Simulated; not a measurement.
# Band line-up in the GaAs/InP superlattice

A superlattice of GaAs and InP along [001], 8 atomic planes of each, on a common in-plane lattice constant of 5.7574 Å (cubic cell); both have the zinc-blende structure. The atoms are relaxed. Colours compare each state's weight in a slice in the middle of either layer; small dots are states that lie mostly near the interfaces. Calculated with the PBE functional (a plane-wave cutoff of 420 eV and 6 × 6 × 1 k-points). Zero is the highest filled state on the path.

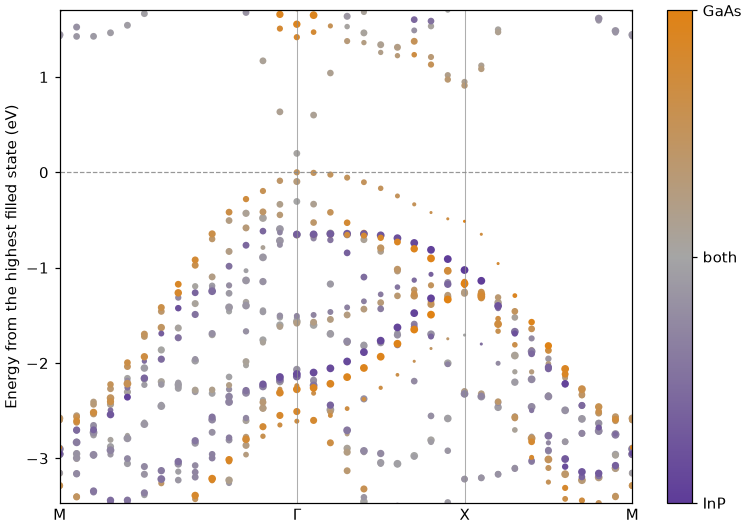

The highest filled state on the path, at Γ, lies mostly on GaAs; the lowest empty one, at Γ, lies on both. The gap between them is 0.20 eV, which PBE as a rule makes too small. In layers this thin a light electron or hole spreads over both, even where the two crystals' own edges differ, so a shared edge doesn't show how they line up. The functional's gap error differs between the two materials, which can move close edges past each other. InP is squeezed in the plane: its atomic planes lie 7 % farther apart than in a cubic crystal of that constant. Strain and the thinness of the layers move the edges, and states at Γ can stem from other points of the layers' own zones, since the long cell folds them together. The run has no spin–orbit coupling, which matters for As and In.

Run time: 1.8 min on 8 threads of Intel Xeon at 2.70GHz, shared host (SCF, states at listed k-points, fields at the nuclei and DOS, PBE, InGaAsP, 16 atoms, k-mesh 6×6×1, cutoff 420 eV, dense mesh 10×10×2).
